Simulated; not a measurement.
# Cd4SeS3: a closer look at a trial structure

This session takes a relaxed cell of Cd4SeS3 and sets out to compute bands, density of states and charges, tighten the relaxation and test it by its phonons.

Program: an electronic-structure code. Level of theory: DFT PBE, scalar-relativistic, plane waves, PAW. These are calculated values, not measurements.

1 further run of the same task is left out (it didn't finish).

## Step 1: The starting structure

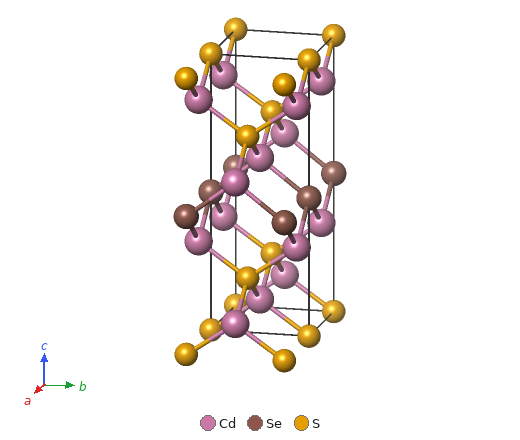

The starting structure, seen slightly off an axis (cadmium pink, selenium brown, sulfur amber). 2×1×1 cells are drawn. Atoms on the faces are drawn again on the opposite ones.

Structure file:

```
CELL_PARAMETERS angstrom
4.24184 0.00000 0.00000
0.00000 4.24184 0.00000
0.00000 0.00000 11.96146
ATOMIC_POSITIONS crystal
Cd 0.50000 0.00000 0.87839
Cd 0.00000 0.50000 0.12161
Cd 0.50000 0.00000 0.36557
Cd 0.00000 0.50000 0.63443
Se 0.00000 0.00000 0.50000
S 0.00000 0.00000 0.00000
S 0.50000 0.50000 0.24344
S 0.50000 0.50000 0.75656
```

The cell was relaxed beforehand at this level, from a generated guess; it needn't be the stable form of this composition. At a tolerance of 0.02 Å it has space group P-4m2 (No. 115); it has 26.90 Å³/atom, an uncorrected energy of -0.65 eV/atom over the elements.

## Step 2: Bands, states and charges

input.yaml reads:

```yaml
crystal:
  lattice:
    - [4.2418402361, 0.0, 0.0]
    - [0.0, 4.2418402361, 0.0]
    - [0.0, 0.0, 11.9614595618]
  atoms:
    - { symbol: Cd, position: [0.5, 0.0, 0.8783884928] }
    - { symbol: Cd, position: [0.0, 0.5, 0.1216115072] }
    - { symbol: Cd, position: [0.5, 0.0, 0.3655706995] }
    - { symbol: Cd, position: [0.0, 0.5, 0.6344293005] }
    - { symbol: Se, position: [0.0, 0.0, 0.5] }
    - { symbol: S, position: [0.0, 0.0, 0.0] }
    - { symbol: S, position: [0.5, 0.5, 0.2434368894] }
    - { symbol: S, position: [0.5, 0.5, 0.7565631106] }
basis:
  ecutwfc: 420
kpoints:
  mp_grid: { grid: [6, 6, 4] }
  band_path:
    path:
      - [[0.0, 0.0, 0.0], [0.0, 0.5, 0.0], [0.5, 0.5, 0.0], [0.0, 0.0, 0.0], [0.0, 0.0, 0.5], [0.0, 0.5, 0.5], [0.5, 0.5, 0.5], [0.0, 0.0, 0.5]]
      - [[0.0, 0.5, 0.0], [0.0, 0.5, 0.5]]
      - [[0.5, 0.5, 0.0], [0.5, 0.5, 0.5]]
    npoints: 14
hamiltonian:
  xc: pbe
scf:
  occupations: { method: gaussian, width: 0.02 }
  n_extra_bands: 20
output:
  forces: true
  stress: true
  eigenvalues: true
  populations: true
  dos: { projected: true, de: 0.02, nscf_kmesh: { grid: [9, 9, 6] } }
  bader: true
  write_density: true
  write_potential: true
  elf: true
  volumetric_format: npy
```

On the command line:

```
$ dft run input.yaml --threads 1 --pin off --max-ram 2560MiB --backend cpu --events-out ev --progress --plain --runs-dir out
```

Output:

```text
Warning: RAYON_NUM_THREADS=1 ignored (pool sized by the plan → 1); use --threads N
scf.n_extra_bands = 20 over 57 filled bands (N_el = 114.0): the run solves 77 bands
Engine: dft, x86_64-unknown-linux-gnu
Pseudopotentials: kind: paw
Pseudopotential: Cd, paw, valence charge 20, recommended cutoff 420 eV (normal), Cd.paw
Pseudopotential: Se, paw, valence charge 16, recommended cutoff 420 eV (normal), Se.paw
Pseudopotential: S, paw, valence charge 6, recommended cutoff 420 eV (normal), S.paw
Functional definition: PBE
  parameter kappa = 0.804
  parameter beta = 0.06672455060314922
  exchange = pbe_x(kappa = kappa, mu = beta*pi^2/3)
  correlation = pbe_c(beta = beta)
Crystal: 8 atoms, lattice volume = 215.225 Å³
Basis set: ecut = 420 eV, 4191 PW (Γ), exchange–correlation on 60×60×160 points (8 copies of the dense FFT grid, shifted against one another)
Bands: 77, of which v1, the nominal top of the filled ones, is band 57 counted from 1 (56 counted from 0)
Symmetry: 8 space group operations
Space group: P-4m2 (ITA 115), of the structure as read, at distance tolerance 6.0e-5 Å
k-points: 30 of 144 (time reversal used)
Non-local potential: Cd, projectors of the file, l = 0: 3, l = 1: 2, l = 2: 2, l = 3: 1
Non-local potential: Se, projectors of the file, l = 0: 2, l = 1: 2, l = 2: 3, l = 3: 1
Non-local potential: S, projectors of the file, l = 0: 2, l = 1: 2, l = 2: 2
PAW form: soft (Blöchl's): semilocal exchange-correlation on the pseudo side does not see the compensation charge
PAW one-centre angular grid: Cd, 590 points (default); XC on 64 Gauss nodes
PAW one-centre angular grid: Se, 590 points (default); XC on 64 Gauss nodes
PAW one-centre angular grid: S, 110 points (default); XC on 64 Gauss nodes
Initial density: superposition of atomic densities (neutral atoms: chi_scale 0, normalization atom), corrected by the library's trained network
Initial wavefunctions: pseudopotential atomic-orbital guess
Functional: x = pbe(κ = 0.804, μ = 0.2195149727645171), c = pbe(β = 0.06672455060314922)
SCF iter   1: F=—  HF=-41198.244896 eV  |F-HF|=—  |Δ(HF+E_count)|=         —  Δρ=7.15e-4  dr2=2.31e-3  ethr=1.77e-3  ⟨swp⟩=6.1  Hψ=8843  notcnv=0  defer=64
preconditioner: auto → Resta (q_TF=auto, 2.454 Å⁻¹)  ε∞=3.8  [insulator: Δε(μ)=0.828 eV  Ē_g=12.874 eV  σ=0.020 eV  W_gap=1.00  n_scr=56 (ndim 8)  ℏωp=21.5 eV  f_vac=0.166  D(μ)=0.00/eV (n_scr^D=0)  ε∞_Penn≈3.8]
SCF iter   2: F=—  HF=-41198.247063 eV  |F-HF|=—  |Δ(HF+E_count)|=   2.17e-3  Δρ=3.72e-4  dr2=4.96e-4  ethr=2.03e-6  ⟨swp⟩=2.0  Hψ=3797  notcnv=0  defer=357
SCF iter   3: F=—  HF=-41198.247159 eV  |F-HF|=—  |Δ(HF+E_count)|=   9.54e-5  Δρ=1.40e-4  dr2=4.51e-5  ethr=4.35e-7  ⟨swp⟩=2.0  Hψ=3148  notcnv=0  defer=357
SCF iter   4: F=—  HF=-41198.247405 eV  |F-HF|=—  |Δ(HF+E_count)|=   2.47e-4  Δρ=6.58e-5  dr2=1.20e-5  ethr=3.96e-8  ⟨swp⟩=2.0  Hψ=2973  notcnv=0  defer=357
SCF iter   5: F=—  HF=-41198.247427 eV  |F-HF|=—  |Δ(HF+E_count)|=   2.18e-5  Δρ=2.11e-5  dr2=1.54e-6  ethr=1.05e-8  ⟨swp⟩=2.0  Hψ=2973  notcnv=0  defer=357
SCF iter   6: F=—  HF=-41198.247428 eV  |F-HF|=—  |Δ(HF+E_count)|=   1.17e-6  Δρ=7.89e-6  dr2=1.43e-7  ethr=1.35e-9  ⟨swp⟩=2.0  Hψ=3123  notcnv=0  defer=357
SCF iter   7: F=-41198.247428 eV  HF=-41198.247428 eV  |F-HF|=1.94e-8  |Δ(HF+E_count)|=   2.20e-7  Δρ=2.97e-6  dr2=2.45e-8  ethr=8.77e-11  ⟨swp⟩=14.4  Hψ=16196  notcnv=0
SCF 1 converged in 7 iterations: F = -41198.247428 eV  dr2 = 2.45e-8
NSCF: frozen V_eff on 129 k-points
NSCF: frozen V_eff on 60 k-points
SCF converged after 7 iterations
Free energy (F): -41198.247428 eV
Harris-Foulkes:  -41198.247428 eV  (|F-HF|=1.94e-8)
Internal energy: -41198.247428 eV  (E = F + TS)
E sigma→0 (E₀):  -41198.247428 eV
Fermi energy:    6.864189 eV
--- Per-component energies (eV) ---
  E_band       = -2473.657205
  E_kinetic    = 2455.269875
  E_local      = -19111.184816  (includes V_loc(G=0)·N_el)
  E_nonlocal   = -375.622591
  E_hartree    = 8880.273848
  E_xc         = -1100.707376
  E_vxc        = -1244.493554  (∫ρ·V_xc dr)
  E_paw        = -20046.541842  (= ΣΔE_a)
  E_vpaw       = -1958.188023  (= ΣTr[D̂ρ^β])
  E_aug_tail   = -0.000532  (compensation charges beyond the density's cutoff)
  E_ewald      = -11899.733994
  E_smearing   = -0.000000  (= −TS)
  E_closure    = -0.000000  (closes the sum)
  Σ components = -41198.247428   (vs F -41198.247428, Δ=0.00e0)
--- Forces (eV/Å), atoms counted from 1 ---
  atom   1  Cd     0.00000000     0.00000000    -0.00032328
  atom   2  Cd     0.00000000     0.00000000     0.00032328
  atom   3  Cd     0.00000000     0.00000000    -0.00129628
  atom   4  Cd     0.00000000     0.00000000     0.00129628
  atom   5  Se    -0.00000000    -0.00000000     0.00000000
  atom   6  S     -0.00000000    -0.00000000     0.00000000
  atom   7  S     -0.00000000    -0.00000000     0.00113801
  atom   8  S     -0.00000000    -0.00000000    -0.00113801
  max |Σ_I F_I| component: 1.17e-16 eV/Å
--- Stress (GPa, compression-positive) ---
        0.002663       0.000000       0.000000
        0.000000       0.002663       0.000000
        0.000000       0.000000       0.032809
  P = ⅓ Tr σ = 0.0127 GPa (0.127 kbar)
--- Band table (eV; the first three rows and the last of 30) ---
  k-point 0: bands = ["-94.9122", "-94.9122", "-94.9058", "-94.9058", "-55.9952", "-55.9952", "-55.9829", "-55.9827", "-55.9789", "-55.9788", "-55.9747", "-55.9747", "-55.9744", "-55.9744", "-55.9732", "-55.9732", "-39.9177", "-39.9157", "-39.9157", "-39.9002", "-39.8973", "-5.7450", "-5.5155", "-5.4835", "-5.2561", "-1.2270", "-1.2270", "-1.2207", "-1.1041", "-1.1041", "-1.0775", "-1.0775", "-1.0664", "-1.0622", "-1.0183", "-0.9394", "-0.9394", "-0.8601", "-0.8330", "-0.8240", "-0.8223", "-0.8042", "-0.7926", "-0.7603", "-0.4438", "2.6392", "4.0904", "4.1099", "4.6380", "4.6380", "5.3287", "5.3287", "5.5861", "5.5861", "6.3891", "6.4424", "6.4424", "7.2856", "9.7676", "9.7895", "9.9363", "10.4908", "11.0381", "11.1323", "12.7809", "12.7809", "12.7856", "14.2523", "14.2523", "14.3083", "14.3083", "14.6269", "14.6670", "15.3943", "16.6983", "16.6983", "17.0906"]
  k-point 1: bands = ["-94.9122", "-94.9122", "-94.9058", "-94.9058", "-55.9952", "-55.9952", "-55.9829", "-55.9827", "-55.9789", "-55.9788", "-55.9747", "-55.9747", "-55.9744", "-55.9744", "-55.9732", "-55.9732", "-39.9177", "-39.9157", "-39.9157", "-39.9002", "-39.8973", "-5.7265", "-5.5941", "-5.4063", "-5.2733", "-1.2191", "-1.2191", "-1.2106", "-1.1424", "-1.1424", "-1.1235", "-1.0419", "-1.0350", "-1.0350", "-1.0062", "-0.9515", "-0.9515", "-0.8580", "-0.8312", "-0.8307", "-0.8121", "-0.7851", "-0.7622", "-0.7592", "-0.4962", "2.7591", "3.5542", "4.6834", "4.6834", "4.6988", "5.1414", "5.1414", "5.7921", "5.7921", "5.9744", "6.3758", "6.3758", "7.7335", "9.1837", "9.9693", "10.1343", "10.4900", "10.7369", "11.5759", "12.5826", "12.8897", "12.8897", "13.6831", "13.6831", "14.5301", "14.9667", "14.9667", "15.1044", "15.2793", "16.3728", "16.3728", "17.0350"]
  k-point 2: bands = ["-94.9122", "-94.9122", "-94.9058", "-94.9058", "-55.9952", "-55.9952", "-55.9829", "-55.9827", "-55.9789", "-55.9788", "-55.9747", "-55.9747", "-55.9744", "-55.9744", "-55.9732", "-55.9732", "-39.9177", "-39.9157", "-39.9157", "-39.9002", "-39.8973", "-5.6792", "-5.6672", "-5.3438", "-5.3098", "-1.2056", "-1.2056", "-1.1852", "-1.1705", "-1.1701", "-1.1701", "-1.0379", "-1.0022", "-0.9929", "-0.9929", "-0.9796", "-0.9796", "-0.8534", "-0.8352", "-0.8263", "-0.8197", "-0.7793", "-0.7649", "-0.6538", "-0.5976", "3.0463", "3.1295", "4.7575", "4.7575", "4.9902", "4.9902", "5.3154", "5.3506", "5.9726", "5.9726", "6.2700", "6.2700", "8.4257", "8.4955", "10.0656", "10.1596", "10.4724", "10.6481", "12.1097", "12.1144", "13.1560", "13.1560", "13.2542", "13.2542", "14.7692", "14.8065", "15.6945", "15.6945", "15.7004", "15.7004", "16.0352", "16.0745"]
  k-point 29: bands = ["-94.9122", "-94.9122", "-94.9058", "-94.9058", "-55.9954", "-55.9954", "-55.9828", "-55.9828", "-55.9788", "-55.9788", "-55.9750", "-55.9748", "-55.9747", "-55.9746", "-55.9734", "-55.9733", "-39.9176", "-39.9158", "-39.9158", "-39.9001", "-39.8974", "-5.2829", "-5.2543", "-5.2485", "-5.2481", "-1.0407", "-1.0407", "-1.0191", "-1.0191", "-1.0142", "-0.9753", "-0.9753", "-0.9598", "-0.9196", "-0.9196", "-0.9064", "-0.9064", "-0.7885", "-0.7885", "-0.7793", "-0.7793", "-0.4267", "-0.3801", "-0.3715", "-0.3541", "2.5731", "2.5731", "2.7319", "2.7319", "4.4231", "4.4337", "4.4830", "4.4931", "4.4931", "4.5821", "4.5821", "4.7140", "10.4213", "10.6393", "10.6713", "10.7013", "10.8652", "10.8652", "11.0723", "11.0723", "14.7387", "14.7387", "14.8010", "14.9253", "14.9253", "14.9840", "15.1949", "15.2472", "16.7501", "16.7501", "17.0223", "17.0223"]
--- Löwdin populations: 8 sites ---
  site symbol       q [e]
     0     Cd     18.7434
     1     Cd     18.7434
     2     Cd     18.7615
     3     Cd     18.7615
     4     Se     17.0347
     5      S      7.0685
     6      S      7.0662
     7      S      7.0662
  spilling = 0.006618 (of n_electrons = 114.000000)
--- Bader charges: 8 sites ---
  site symbol  charge [e]  shift [e]
     0     Cd      0.8548     0.0031
     1     Cd      0.8548     0.0031
     2     Cd      0.7903     0.0028
     3     Cd      0.7903     0.0028
     4     Se     -0.7274     0.0025
     5      S     -0.8557     0.0031
     6      S     -0.8535     0.0031
     7      S     -0.8535     0.0031
  estimated error of the sums over rays = 3.7e-4 e
```

Run time: 5.1 min. Hardware: 1 thread of Intel Xeon Platinum 8259CL at 2.50GHz (Skylake/Cascade Lake), shared host; peak memory 1.3 GiB.

Per atom:

| atom | Löwdin electrons | Bader charge (e) | Bader volume (Å³) |
| --- | --- | --- | --- |
| Cd1 | 18.74 | +0.85 | 22.1 |
| Cd2 | 18.74 | +0.85 | 22.1 |
| Cd3 | 18.76 | +0.79 | 22.8 |
| Cd4 | 18.76 | +0.79 | 22.8 |
| Se5 | 17.03 | -0.73 | 34.5 |
| S6 | 7.07 | -0.86 | 30.3 |
| S7 | 7.07 | -0.85 | 30.4 |
| S8 | 7.07 | -0.85 | 30.4 |

The Löwdin counts miss 0.75 of the 114 electrons, which the atomic orbitals do not span, so they are no charges.

bands.tsv at the labelled points (eV, zero at the valence-band top; the bands nearest the gap):

```tsv
point	band 54	band 55	band 56	band 57	band 58	band 59	band 60	band 61
Γ	-0.86	-0.05	0.00	0.00	0.84	3.33	3.35	3.49
X	-0.87	-0.75	-0.71	-0.33	2.68	2.77	3.90	3.96
M	-1.83	-1.73	-1.73	-1.63	3.37	3.58	4.08	4.08
Γ	-0.86	-0.05	0.00	0.00	0.84	3.33	3.35	3.49
Z	-0.47	-0.47	-0.17	-0.17	1.98	2.05	3.62	3.72
R	-0.88	-0.88	-0.88	-0.33	3.19	3.31	3.32	3.35
A	-1.95	-1.86	-1.86	-1.73	3.98	4.20	4.23	4.26
Z	-0.47	-0.47	-0.17	-0.17	1.98	2.05	3.62	3.72
X	-0.87	-0.75	-0.71	-0.33	2.68	2.77	3.90	3.96
R	-0.88	-0.88	-0.88	-0.33	3.19	3.31	3.32	3.35
M	-1.83	-1.73	-1.73	-1.63	3.37	3.58	4.08	4.08
A	-1.95	-1.86	-1.86	-1.73	3.98	4.20	4.23	4.26
```

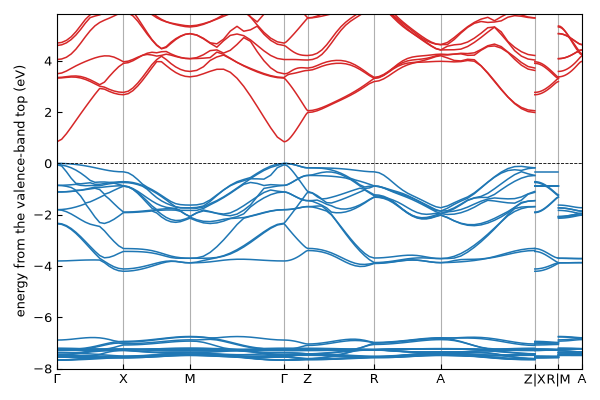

Bands along the path; filled bands blue, empty bands red. Deeper bands lie below the window drawn.

Counts of states by energy window (eV from the valence-band top), total and by projection:

```csv
from,to,total,Cd 5s,Cd 4d,Se 4p,S 3p
-7,-6,4.05,0.04,3.66,0.01,0.03
-6,-5,0.00,0.00,0.00,0.00,0.00
-5,-4,0.26,0.07,0.00,0.03,0.15
-4,-3,6.07,1.78,0.20,0.86,2.99
-3,-2,3.41,0.29,0.17,0.49,2.24
-2,-1,9.20,0.16,0.42,1.82,6.37
-1,0,5.06,0.03,0.28,1.68,2.90
0,1,0.00,0.00,0.00,0.00,0.00
1,2,0.14,0.08,0.00,0.01,0.02
2,3,1.07,0.58,0.00,0.07,0.19
3,4,4.06,1.79,0.01,0.23,0.67
4,5,4.43,1.51,0.01,0.24,0.71
5,6,5.05,0.37,0.01,0.11,0.28
```

A further 86 or so states lie below the table's range.

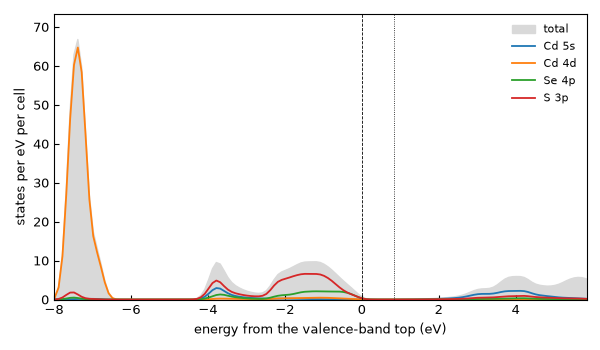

Total and projected density of states, smoothed over about 0.40 eV. The dotted line marks the lowest empty level found on the path.

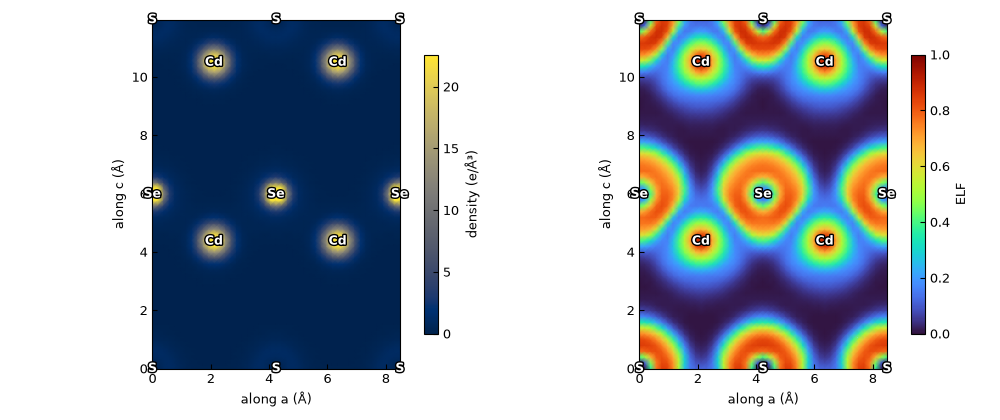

Density (left) and ELF (right) in a lattice plane of the grid's cell (edges 4.24 and 11.96 Å, at 0.000 of the third edge), which holds Cd and Se and S. Only atoms in the plane are labelled; the density scale stops at 22.59 e/Å³. Both are smooth fields of the valence electrons: close to the nuclei they are not physical.

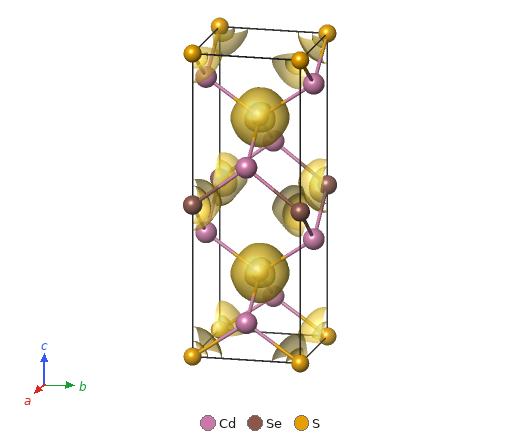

Surface of ELF = 0.76, drawn in one cell.

The highest ELF values outside the cores: 0.89 in the shell around S, 0.8 Å from S; 0.82 in the shell around Se, 0.9 Å from Se.

## Step 3: Tight relaxation for the response runs, on the response runs' mesh and smearing

input.yaml reads:

```yaml
crystal:
  lattice:
    - [4.2418402361, 0.0, 0.0]
    - [0.0, 4.2418402361, 0.0]
    - [0.0, 0.0, 11.9614595618]
  atoms:
    - { symbol: Cd, position: [0.5, 0.0, 0.8783884928] }
    - { symbol: Cd, position: [0.0, 0.5, 0.1216115072] }
    - { symbol: Cd, position: [0.5, 0.0, 0.3655706995] }
    - { symbol: Cd, position: [0.0, 0.5, 0.6344293005] }
    - { symbol: Se, position: [0.0, 0.0, 0.5] }
    - { symbol: S, position: [0.0, 0.0, 0.0] }
    - { symbol: S, position: [0.5, 0.5, 0.2434368894] }
    - { symbol: S, position: [0.5, 0.5, 0.7565631106] }
basis:
  ecutwfc: 420
kpoints:
  mp_grid: { grid: [6, 6, 4] }
hamiltonian:
  xc: pbe
scf:
  occupations: { method: fixed }
output:
  forces: true
  stress: true
  eigenvalues: true
relax:
  adjacent_minimum: "off"
  f_tol: 0.001
  max_steps: 60
  cell: { stress_tol: 0.01 }
```

On the command line:

```
$ dft run input.yaml --threads 1 --pin off --max-ram 2560MiB --backend cpu --events-out ev --progress --plain --runs-dir out
```

Output, cut to the lines that bear on the results:

```text
Warning: RAYON_NUM_THREADS=1 ignored (pool sized by the plan → 1); use --threads N
[...]
Pseudopotentials: kind: paw
Pseudopotential: Cd, paw, valence charge 20, recommended cutoff 420 eV (normal), Cd.paw
Pseudopotential: Se, paw, valence charge 16, recommended cutoff 420 eV (normal), Se.paw
Pseudopotential: S, paw, valence charge 6, recommended cutoff 420 eV (normal), S.paw
Functional definition: PBE
[...]
Crystal: 8 atoms, lattice volume = 215.225 Å³
Basis set: ecut = 420 eV, 4191 PW (Γ), exchange–correlation on 60×60×160 points (8 copies of the dense FFT grid, shifted against one another)
Bands: 69, of which v1, the nominal top of the filled ones, is band 57 counted from 1 (56 counted from 0)
Symmetry: 8 space group operations
Space group: P-4m2 (ITA 115), of the structure as read, at distance tolerance 6.0e-5 Å
k-points: 30 of 144 (time reversal used)
[...]
--- Relaxed structure (3 steps of the walk, 3 accepted, 1 SCFs on fresh bases) ---
  F+E_penalty+E_count = -41198.24746062 eV   max|allowed force component| = 8.985e-4 eV/Å   (the final SCF, on the basis selected at the relaxed cell)
  cell:  # Å, volume = 215.2846 Å³
    - [4.239968924752899, -7.49767397915754e-34, -2.9239951495834705e-19]
    - [-7.49767397915754e-34, 4.239968924752899, 4.1578010248055456e-33]
    - [-8.245301047169608e-19, 1.1724479484391803e-32, 11.975335796892672]
  atoms:
    - { symbol: Cd, position: [0.5, -4.3984321185573506e-35, 0.8783677936540797] }
    - { symbol: Cd, position: [-1.620065351117289e-21, 0.5, 0.1216322063459202] }
    - { symbol: Cd, position: [0.5, 2.3056297395663802e-33, 0.3655937426326542] }
    - { symbol: Cd, position: [1.803522760702736e-21, 0.5, 0.6344062573673458] }
    - { symbol: Se, position: [2.636116611380029e-33, 1.0456917649602594e-33, 0.5] }
    - { symbol: S, position: [5.058551648608637e-33, -1.496885769380019e-33, -6.440451299230629e-35] }
    - { symbol: S, position: [0.5, 0.5, 0.24347375088421258] }
    - { symbol: S, position: [0.5, 0.5, 0.7565262491157874] }
```

It took 2.4 min on 1 thread of Intel Xeon Platinum 8259CL at 2.50GHz (Skylake/Cascade Lake), shared host; peak memory 0.68 GiB.

The steps of the relaxation:

| step | energy from step 1 (eV/cell) | largest force component (eV/Å) | pressure (GPa) | volume (Å³) |
| --- | --- | --- | --- | --- |
| 1 | 0.0000 | 0.0013 | 0.01 | 215.23 |
| 2 | 0.0000 | 0.0013 | 0.00 | 215.29 |
| 3 | 0.0000 | 0.0009 | 0.00 | 215.28 |
| 4 | 0.0000 | 0.0009 | 0.00 | 215.28 |

Step 1 is the start. Step 4 repeats the geometry before it on a plane-wave basis chosen anew for that cell, so its energy need not be comparable with the rows above.

|  | before | after | change |
| --- | --- | --- | --- |
| a (Å) | 4.242 | 4.240 | 0.0 % |
| b (Å) | 4.242 | 4.240 | 0.0 % |
| c (Å) | 11.961 | 11.975 | +0.1 % |
| volume (Å³/atom) | 26.90 | 26.91 | 0.0 % |
| shortest distance (Å) | 2.572 | 2.572 | 0.0 % |
| space group (0.01 Å) | P-4m2 | P-4m2 | same |

The run keeps the 8 symmetry operations of the start, so it could not have lowered the symmetry.

(Continued in part 2 of 2.)
